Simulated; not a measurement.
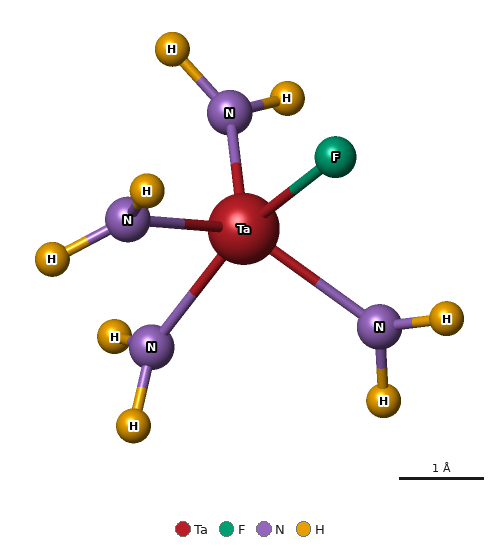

Fig. 1: The starting structure (ball-and-stick view, seen at a tilt). Sticks mark near contacts. Bond lengths as drawn: F–Ta 1.95 Å, H–N 1.02 to 1.03 Å and N–Ta 1.99 to 2.02 Å.

## Run report: TaN4H8F, molecular dynamics (part 1 of 3)

- system: TaN4H8F
- method: RKS PBE/def2-SVP

It belongs to a series of runs on one base structure; here: dynamics from the start.

**The input**
```yaml
crystal:
  periodic: [false, false, false]
  atoms:
    - { symbol: Ta, position_ang: [-0.19399, 0.249024, 0.002489] }
    - { symbol: F, position_ang: [1.50405, 1.201427, 0.001784] }
    - { symbol: "N", position_ang: [0.458235, -0.34362, 1.818153] }
    - { symbol: H, position_ang: [0.049778, -1.090637, 2.386266] }
    - { symbol: H, position_ang: [1.393041, -0.095941, 2.16074] }
    - { symbol: "N", position_ang: [0.419017, -0.270711, -1.848716] }
    - { symbol: H, position_ang: [-0.001113, -0.994873, -2.437827] }
    - { symbol: H, position_ang: [1.347179, -0.009523, -2.199773] }
    - { symbol: "N", position_ang: [-1.540534, 1.712168, 0.046122] }
    - { symbol: H, position_ang: [-1.857617, 2.186964, 0.898286] }
    - { symbol: H, position_ang: [-1.879086, 2.219759, -0.778579] }
    - { symbol: "N", position_ang: [-1.50128, -1.291816, -0.014626] }
    - { symbol: H, position_ang: [-2.52042, -1.176498, 0.002916] }
    - { symbol: H, position_ang: [-1.28726, -2.295724, -0.037235] }
basis:
  gaussian: { orbitals: def2-SVP }
hamiltonian:
  xc: pbe
md:
  timestep: 0.5
  n_steps: 300
  ensemble: nvt_langevin
  temperature: 400.0
  initial_velocities: maxwell_boltzmann
  seed: 603049
  friction: 0.05
```

Machine: 4 threads of Arm Neoverse V1, 24 GiB of memory available, shared host.

Launched with:
```bash
dft run input.yaml --threads 4 --pin off --max-ram 5120MiB --backend cpu --events-out ev --progress --plain --runs-dir out
```

**What the program printed**
```
Engine: dft, aarch64-unknown-linux-gnu
Functional definition: PBE
  parameter kappa = 0.804
  parameter beta = 0.06672455060314922
  exchange = pbe_x(kappa = kappa, mu = beta*pi^2/3)
  correlation = pbe_c(beta = beta)
1604 factors; their error is unknown
mean field evaluation 1: about -10317.1125 eV, gradient 1.3e2 eV
mean field evaluation 2: about -10121.2232 eV, gradient 2.9e2 eV
mean field evaluation 4: about -10348.0824 eV, gradient 2.1e1 eV
mean field evaluation 8: about -10349.0762 eV, gradient 5.9e-1 eV
mean field evaluation 16: about -10348.9914 eV, gradient 2.7e-3 eV
mean field -10348.99143642 eV, -380.3184204900 hartree, gradient 6.0e-5 eV, S^2 0.000000; 0 other end points of the search recorded, 0 dependent functions left out
the calculation of the forces begins
reference -10348.99150758 eV, -380.3184231050 hartree; 29, 29 occupied and 113, 113 virtual orbitals, 1604 factors
md step     0: t =     0.00 fs  T =   371.4 K  F+E_penalty+E_count = -10348.99143642 eV  E_kin = 0.672152 eV  (31 SCF iters)
these checks for a lower state are left out or cut short: starts, cluster_reference, orbital_swaps, neighbouring_geometries, increment
1604 factors; their error is unknown
mean field -10348.96765535 eV, -380.3175465518 hartree, gradient 2.1e-5 eV, S^2 0.000000; 0 other end points of the search recorded, 0 dependent functions left out
the calculation of the forces begins
reference -10348.96772649 eV, -380.3175491663 hartree; 29, 29 occupied and 113, 113 virtual orbitals, 1604 factors
md step     1: t =     0.50 fs  T =   408.5 K  F+E_penalty+E_count = -10348.96765535 eV  E_kin = 0.739153 eV  (31 SCF iters)
[... from here on the SCF iterations and repeated set-up lines of each step are left out, up to the last step ...]
md step     2: t =     1.00 fs  T =   378.2 K  F+E_penalty+E_count = -10348.89931351 eV  E_kin = 0.684333 eV  (31 SCF iters)
md step     3: t =     1.50 fs  T =   352.5 K  F+E_penalty+E_count = -10348.80699938 eV  E_kin = 0.637913 eV  (31 SCF iters)
md step     4: t =     2.00 fs  T =   298.0 K  F+E_penalty+E_count = -10348.72826941 eV  E_kin = 0.539307 eV  (31 SCF iters)
md step     5: t =     2.50 fs  T =   296.5 K  F+E_penalty+E_count = -10348.69134859 eV  E_kin = 0.536587 eV  (31 SCF iters)
md step     6: t =     3.00 fs  T =   303.4 K  F+E_penalty+E_count = -10348.69456563 eV  E_kin = 0.549016 eV  (31 SCF iters)
md step     7: t =     3.50 fs  T =   344.3 K  F+E_penalty+E_count = -10348.72443455 eV  E_kin = 0.623031 eV  (31 SCF iters)
md step     8: t =     4.00 fs  T =   343.5 K  F+E_penalty+E_count = -10348.76924091 eV  E_kin = 0.621667 eV  (31 SCF iters)
md step     9: t =     4.50 fs  T =   408.8 K  F+E_penalty+E_count = -10348.80936591 eV  E_kin = 0.739722 eV  (32 SCF iters)
md step    10: t =     5.00 fs  T =   353.5 K  F+E_penalty+E_count = -10348.82333640 eV  E_kin = 0.639709 eV  (32 SCF iters)
md step    11: t =     5.50 fs  T =   330.0 K  F+E_penalty+E_count = -10348.80138371 eV  E_kin = 0.597185 eV  (32 SCF iters)
md step    12: t =     6.00 fs  T =   321.4 K  F+E_penalty+E_count = -10348.74691756 eV  E_kin = 0.581621 eV  (32 SCF iters)
md step    13: t =     6.50 fs  T =   298.3 K  F+E_penalty+E_count = -10348.67834820 eV  E_kin = 0.539752 eV  (32 SCF iters)
md step    14: t =     7.00 fs  T =   262.7 K  F+E_penalty+E_count = -10348.62422385 eV  E_kin = 0.475465 eV  (32 SCF iters)
md step    15: t =     7.50 fs  T =   246.6 K  F+E_penalty+E_count = -10348.60196879 eV  E_kin = 0.446244 eV  (32 SCF iters)
md step    16: t =     8.00 fs  T =   302.2 K  F+E_penalty+E_count = -10348.62202952 eV  E_kin = 0.546938 eV  (31 SCF iters)
md step    17: t =     8.50 fs  T =   362.0 K  F+E_penalty+E_count = -10348.67340313 eV  E_kin = 0.655007 eV  (31 SCF iters)
md step    18: t =     9.00 fs  T =   389.6 K  F+E_penalty+E_count = -10348.71652481 eV  E_kin = 0.705125 eV  (31 SCF iters)
md step    19: t =     9.50 fs  T =   345.9 K  F+E_penalty+E_count = -10348.71895223 eV  E_kin = 0.626018 eV  (33 SCF iters)
md step    20: t =    10.00 fs  T =   319.3 K  F+E_penalty+E_count = -10348.68276544 eV  E_kin = 0.577876 eV  (31 SCF iters)
md step    21: t =    10.50 fs  T =   276.6 K  F+E_penalty+E_count = -10348.62433830 eV  E_kin = 0.500537 eV  (31 SCF iters)
md step    22: t =    11.00 fs  T =   283.1 K  F+E_penalty+E_count = -10348.56678332 eV  E_kin = 0.512387 eV  (31 SCF iters)
md step    23: t =    11.50 fs  T =   281.7 K  F+E_penalty+E_count = -10348.53082205 eV  E_kin = 0.509818 eV  (31 SCF iters)
md step    24: t =    12.00 fs  T =   276.1 K  F+E_penalty+E_count = -10348.53506706 eV  E_kin = 0.499714 eV  (31 SCF iters)
md step    25: t =    12.50 fs  T =   276.5 K  F+E_penalty+E_count = -10348.56000776 eV  E_kin = 0.500444 eV  (31 SCF iters)
md step    26: t =    13.00 fs  T =   303.2 K  F+E_penalty+E_count = -10348.57521658 eV  E_kin = 0.548671 eV  (31 SCF iters)
md step    27: t =    13.50 fs  T =   320.2 K  F+E_penalty+E_count = -10348.56927056 eV  E_kin = 0.579486 eV  (31 SCF iters)
md step    28: t =    14.00 fs  T =   316.2 K  F+E_penalty+E_count = -10348.54443173 eV  E_kin = 0.572193 eV  (31 SCF iters)
md step    29: t =    14.50 fs  T =   338.8 K  F+E_penalty+E_count = -10348.50529127 eV  E_kin = 0.613126 eV  (31 SCF iters)
md step    30: t =    15.00 fs  T =   317.8 K  F+E_penalty+E_count = -10348.44821963 eV  E_kin = 0.575146 eV  (32 SCF iters)
md step    31: t =    15.50 fs  T =   311.7 K  F+E_penalty+E_count = -10348.37595387 eV  E_kin = 0.564132 eV  (31 SCF iters)
md step    32: t =    16.00 fs  T =   280.5 K  F+E_penalty+E_count = -10348.31210990 eV  E_kin = 0.507664 eV  (31 SCF iters)
md step    33: t =    16.50 fs  T =   264.8 K  F+E_penalty+E_count = -10348.27818423 eV  E_kin = 0.479270 eV  (32 SCF iters)
md step    34: t =    17.00 fs  T =   246.3 K  F+E_penalty+E_count = -10348.27243805 eV  E_kin = 0.445802 eV  (32 SCF iters)
md step    35: t =    17.50 fs  T =   238.4 K  F+E_penalty+E_count = -10348.28884821 eV  E_kin = 0.431363 eV  (32 SCF iters)
md step    36: t =    18.00 fs  T =   280.3 K  F+E_penalty+E_count = -10348.32298143 eV  E_kin = 0.507319 eV  (33 SCF iters)
md step    37: t =    18.50 fs  T =   336.9 K  F+E_penalty+E_count = -10348.36997331 eV  E_kin = 0.609621 eV  (31 SCF iters)
md step    38: t =    19.00 fs  T =   386.0 K  F+E_penalty+E_count = -10348.40949993 eV  E_kin = 0.698592 eV  (31 SCF iters)
md step    39: t =    19.50 fs  T =   394.1 K  F+E_penalty+E_count = -10348.41334961 eV  E_kin = 0.713171 eV  (31 SCF iters)
md step    40: t =    20.00 fs  T =   383.9 K  F+E_penalty+E_count = -10348.36789002 eV  E_kin = 0.694770 eV  (32 SCF iters)
md step    41: t =    20.50 fs  T =   312.3 K  F+E_penalty+E_count = -10348.29675221 eV  E_kin = 0.565063 eV  (33 SCF iters)
md step    42: t =    21.00 fs  T =   271.6 K  F+E_penalty+E_count = -10348.25514612 eV  E_kin = 0.491582 eV  (33 SCF iters)
md step    43: t =    21.50 fs  T =   297.9 K  F+E_penalty+E_count = -10348.28342597 eV  E_kin = 0.539120 eV  (33 SCF iters)
md step    44: t =    22.00 fs  T =   364.3 K  F+E_penalty+E_count = -10348.36917621 eV  E_kin = 0.659335 eV  (33 SCF iters)
md step    45: t =    22.50 fs  T =   435.4 K  F+E_penalty+E_count = -10348.43444504 eV  E_kin = 0.787895 eV  (33 SCF iters)
md step    46: t =    23.00 fs  T =   440.1 K  F+E_penalty+E_count = -10348.43139066 eV  E_kin = 0.796495 eV  (33 SCF iters)
md step    47: t =    23.50 fs  T =   451.5 K  F+E_penalty+E_count = -10348.37200299 eV  E_kin = 0.817109 eV  (33 SCF iters)
md step    48: t =    24.00 fs  T =   400.5 K  F+E_penalty+E_count = -10348.28814223 eV  E_kin = 0.724714 eV  (33 SCF iters)
md step    49: t =    24.50 fs  T =   406.4 K  F+E_penalty+E_count = -10348.21678658 eV  E_kin = 0.735353 eV  (31 SCF iters)
md step    50: t =    25.00 fs  T =   370.4 K  F+E_penalty+E_count = -10348.17382617 eV  E_kin = 0.670326 eV  (31 SCF iters)
md step    51: t =    25.50 fs  T =   393.1 K  F+E_penalty+E_count = -10348.15201949 eV  E_kin = 0.711285 eV  (31 SCF iters)
md step    52: t =    26.00 fs  T =   377.8 K  F+E_penalty+E_count = -10348.12439267 eV  E_kin = 0.683669 eV  (33 SCF iters)
md step    53: t =    26.50 fs  T =   348.7 K  F+E_penalty+E_count = -10348.09294306 eV  E_kin = 0.630950 eV  (32 SCF iters)
md step    54: t =    27.00 fs  T =   314.2 K  F+E_penalty+E_count = -10348.08533540 eV  E_kin = 0.568553 eV  (32 SCF iters)
md step    55: t =    27.50 fs  T =   325.4 K  F+E_penalty+E_count = -10348.12681286 eV  E_kin = 0.588877 eV  (33 SCF iters)
md step    56: t =    28.00 fs  T =   367.7 K  F+E_penalty+E_count = -10348.21644251 eV  E_kin = 0.665344 eV  (32 SCF iters)
md step    57: t =    28.50 fs  T =   424.9 K  F+E_penalty+E_count = -10348.31172361 eV  E_kin = 0.768977 eV  (32 SCF iters)
md step    58: t =    29.00 fs  T =   448.5 K  F+E_penalty+E_count = -10348.36467737 eV  E_kin = 0.811535 eV  (32 SCF iters)
md step    59: t =    29.50 fs  T =   477.2 K  F+E_penalty+E_count = -10348.32795954 eV  E_kin = 0.863576 eV  (33 SCF iters)
md step    60: t =    30.00 fs  T =   372.4 K  F+E_penalty+E_count = -10348.20734430 eV  E_kin = 0.673891 eV  (33 SCF iters)
md step    61: t =    30.50 fs  T =   290.1 K  F+E_penalty+E_count = -10348.09283083 eV  E_kin = 0.524985 eV  (33 SCF iters)
md step    62: t =    31.00 fs  T =   248.0 K  F+E_penalty+E_count = -10348.06595852 eV  E_kin = 0.448809 eV  (34 SCF iters)
md step    63: t =    31.50 fs  T =   317.1 K  F+E_penalty+E_count = -10348.14802390 eV  E_kin = 0.573885 eV  (33 SCF iters)
md step    64: t =    32.00 fs  T =   426.2 K  F+E_penalty+E_count = -10348.27083411 eV  E_kin = 0.771333 eV  (33 SCF iters)
md step    65: t =    32.50 fs  T =   499.9 K  F+E_penalty+E_count = -10348.36050711 eV  E_kin = 0.904679 eV  (33 SCF iters)
md step    66: t =    33.00 fs  T =   480.5 K  F+E_penalty+E_count = -10348.37370734 eV  E_kin = 0.869465 eV  (32 SCF iters)
md step    67: t =    33.50 fs  T =   449.1 K  F+E_penalty+E_count = -10348.32885306 eV  E_kin = 0.812651 eV  (31 SCF iters)
md step    68: t =    34.00 fs  T =   441.2 K  F+E_penalty+E_count = -10348.26709252 eV  E_kin = 0.798402 eV  (31 SCF iters)
md step    69: t =    34.50 fs  T =   440.3 K  F+E_penalty+E_count = -10348.21544833 eV  E_kin = 0.796695 eV  (32 SCF iters)
md step    70: t =    35.00 fs  T =   410.0 K  F+E_penalty+E_count = -10348.18479304 eV  E_kin = 0.741941 eV  (32 SCF iters)
md step    71: t =    35.50 fs  T =   367.5 K  F+E_penalty+E_count = -10348.16537764 eV  E_kin = 0.665077 eV  (33 SCF iters)
md step    72: t =    36.00 fs  T =   348.7 K  F+E_penalty+E_count = -10348.17372456 eV  E_kin = 0.631085 eV  (31 SCF iters)
md step    73: t =    36.50 fs  T =   355.7 K  F+E_penalty+E_count = -10348.20643152 eV  E_kin = 0.643739 eV  (31 SCF iters)
md step    74: t =    37.00 fs  T =   368.9 K  F+E_penalty+E_count = -10348.25475507 eV  E_kin = 0.667577 eV  (31 SCF iters)
md step    75: t =    37.50 fs  T =   372.8 K  F+E_penalty+E_count = -10348.31172110 eV  E_kin = 0.674672 eV  (32 SCF iters)
md step    76: t =    38.00 fs  T =   388.0 K  F+E_penalty+E_count = -10348.36219829 eV  E_kin = 0.702128 eV  (33 SCF iters)
md step    77: t =    38.50 fs  T =   374.1 K  F+E_penalty+E_count = -10348.38298137 eV  E_kin = 0.676925 eV  (32 SCF iters)
md step    78: t =    39.00 fs  T =   350.2 K  F+E_penalty+E_count = -10348.36370716 eV  E_kin = 0.633770 eV  (32 SCF iters)
md step    79: t =    39.50 fs  T =   286.4 K  F+E_penalty+E_count = -10348.31321793 eV  E_kin = 0.518291 eV  (32 SCF iters)
md step    80: t =    40.00 fs  T =   254.4 K  F+E_penalty+E_count = -10348.25247805 eV  E_kin = 0.460409 eV  (32 SCF iters)
md step    81: t =    40.50 fs  T =   254.8 K  F+E_penalty+E_count = -10348.19640510 eV  E_kin = 0.461118 eV  (32 SCF iters)
md step    82: t =    41.00 fs  T =   248.0 K  F+E_penalty+E_count = -10348.15187716 eV  E_kin = 0.448784 eV  (32 SCF iters)
md step    83: t =    41.50 fs  T =   257.1 K  F+E_penalty+E_count = -10348.13209242 eV  E_kin = 0.465312 eV  (33 SCF iters)
md step    84: t =    42.00 fs  T =   291.9 K  F+E_penalty+E_count = -10348.15455868 eV  E_kin = 0.528189 eV  (33 SCF iters)
md step    85: t =    42.50 fs  T =   304.0 K  F+E_penalty+E_count = -10348.21040937 eV  E_kin = 0.550153 eV  (32 SCF iters)
md step    86: t =    43.00 fs  T =   353.0 K  F+E_penalty+E_count = -10348.27538268 eV  E_kin = 0.638858 eV  (32 SCF iters)
md step    87: t =    43.50 fs  T =   362.7 K  F+E_penalty+E_count = -10348.32860450 eV  E_kin = 0.656296 eV  (32 SCF iters)
md step    88: t =    44.00 fs  T =   353.8 K  F+E_penalty+E_count = -10348.35784385 eV  E_kin = 0.640209 eV  (33 SCF iters)
md step    89: t =    44.50 fs  T =   336.2 K  F+E_penalty+E_count = -10348.35874051 eV  E_kin = 0.608481 eV  (33 SCF iters)
md step    90: t =    45.00 fs  T =   314.5 K  F+E_penalty+E_count = -10348.33584032 eV  E_kin = 0.569174 eV  (33 SCF iters)
md step    91: t =    45.50 fs  T =   321.1 K  F+E_penalty+E_count = -10348.28846425 eV  E_kin = 0.581084 eV  (33 SCF iters)
md step    92: t =    46.00 fs  T =   283.9 K  F+E_penalty+E_count = -10348.23472075 eV  E_kin = 0.513692 eV  (33 SCF iters)
md step    93: t =    46.50 fs  T =   264.5 K  F+E_penalty+E_count = -10348.21143074 eV  E_kin = 0.478658 eV  (33 SCF iters)
md step    94: t =    47.00 fs  T =   325.7 K  F+E_penalty+E_count = -10348.23263650 eV  E_kin = 0.589476 eV  (33 SCF iters)
md step    95: t =    47.50 fs  T =   379.9 K  F+E_penalty+E_count = -10348.28158419 eV  E_kin = 0.687411 eV  (33 SCF iters)
md step    96: t =    48.00 fs  T =   387.7 K  F+E_penalty+E_count = -10348.33653621 eV  E_kin = 0.701563 eV  (33 SCF iters)
md step    97: t =    48.50 fs  T =   453.1 K  F+E_penalty+E_count = -10348.38140846 eV  E_kin = 0.819875 eV  (33 SCF iters)
md step    98: t =    49.00 fs  T =   472.6 K  F+E_penalty+E_count = -10348.40835507 eV  E_kin = 0.855166 eV  (33 SCF iters)
md step    99: t =    49.50 fs  T =   488.6 K  F+E_penalty+E_count = -10348.42472176 eV  E_kin = 0.884248 eV  (33 SCF iters)
md step   100: t =    50.00 fs  T =   525.4 K  F+E_penalty+E_count = -10348.43253951 eV  E_kin = 0.950739 eV  (33 SCF iters)
md step   101: t =    50.50 fs  T =   555.3 K  F+E_penalty+E_count = -10348.42513963 eV  E_kin = 1.004826 eV  (33 SCF iters)
md step   102: t =    51.00 fs  T =   532.6 K  F+E_penalty+E_count = -10348.38407461 eV  E_kin = 0.963883 eV  (33 SCF iters)
md step   103: t =    51.50 fs  T =   482.6 K  F+E_penalty+E_count = -10348.31683109 eV  E_kin = 0.873338 eV  (33 SCF iters)
md step   104: t =    52.00 fs  T =   443.4 K  F+E_penalty+E_count = -10348.29624665 eV  E_kin = 0.802473 eV  (32 SCF iters)
md step   105: t =    52.50 fs  T =   428.7 K  F+E_penalty+E_count = -10348.35131940 eV  E_kin = 0.775757 eV  (34 SCF iters)
md step   106: t =    53.00 fs  T =   501.1 K  F+E_penalty+E_count = -10348.43142937 eV  E_kin = 0.906810 eV  (31 SCF iters)
md step   107: t =    53.50 fs  T =   517.1 K  F+E_penalty+E_count = -10348.47125581 eV  E_kin = 0.935851 eV  (32 SCF iters)
md step   108: t =    54.00 fs  T =   485.1 K  F+E_penalty+E_count = -10348.44080846 eV  E_kin = 0.877935 eV  (32 SCF iters)
md step   109: t =    54.50 fs  T =   431.9 K  F+E_penalty+E_count = -10348.35770631 eV  E_kin = 0.781670 eV  (32 SCF iters)
md step   110: t =    55.00 fs  T =   366.6 K  F+E_penalty+E_count = -10348.25966379 eV  E_kin = 0.663344 eV  (32 SCF iters)
md step   111: t =    55.50 fs  T =   306.5 K  F+E_penalty+E_count = -10348.18881569 eV  E_kin = 0.554637 eV  (33 SCF iters)
md step   112: t =    56.00 fs  T =   308.9 K  F+E_penalty+E_count = -10348.16524060 eV  E_kin = 0.558926 eV  (33 SCF iters)
md step   113: t =    56.50 fs  T =   331.5 K  F+E_penalty+E_count = -10348.18702588 eV  E_kin = 0.599911 eV  (33 SCF iters)
md step   114: t =    57.00 fs  T =   364.7 K  F+E_penalty+E_count = -10348.24374519 eV  E_kin = 0.660061 eV  (33 SCF iters)
md step   115: t =    57.50 fs  T =   422.2 K  F+E_penalty+E_count = -10348.31174446 eV  E_kin = 0.763995 eV  (32 SCF iters)
md step   116: t =    58.00 fs  T =   475.8 K  F+E_penalty+E_count = -10348.35962716 eV  E_kin = 0.861016 eV  (32 SCF iters)
md step   117: t =    58.50 fs  T =   436.1 K  F+E_penalty+E_count = -10348.37284416 eV  E_kin = 0.789212 eV  (32 SCF iters)
md step   118: t =    59.00 fs  T =   432.6 K  F+E_penalty+E_count = -10348.35748623 eV  E_kin = 0.782767 eV  (32 SCF iters)
md step   119: t =    59.50 fs  T =   374.2 K  F+E_penalty+E_count = -10348.31046673 eV  E_kin = 0.677208 eV  (32 SCF iters)
md step   120: t =    60.00 fs  T =   363.1 K  F+E_penalty+E_count = -10348.22980567 eV  E_kin = 0.657130 eV  (32 SCF iters)
md step   121: t =    60.50 fs  T =   276.7 K  F+E_penalty+E_count = -10348.15770830 eV  E_kin = 0.500796 eV  (32 SCF iters)
md step   122: t =    61.00 fs  T =   300.0 K  F+E_penalty+E_count = -10348.13060654 eV  E_kin = 0.542981 eV  (32 SCF iters)
md step   123: t =    61.50 fs  T =   340.9 K  F+E_penalty+E_count = -10348.16051189 eV  E_kin = 0.616983 eV  (33 SCF iters)
md step   124: t =    62.00 fs  T =   416.2 K  F+E_penalty+E_count = -10348.24060909 eV  E_kin = 0.753185 eV  (32 SCF iters)
md step   125: t =    62.50 fs  T =   426.8 K  F+E_penalty+E_count = -10348.32571554 eV  E_kin = 0.772288 eV  (32 SCF iters)
```

Cost: the PBE/def2-SVP dynamics run behind this (14 atoms in its input) took 10 min of wall time on 4 threads of Arm Neoverse V1. The machine was shared, and the program was a development build.
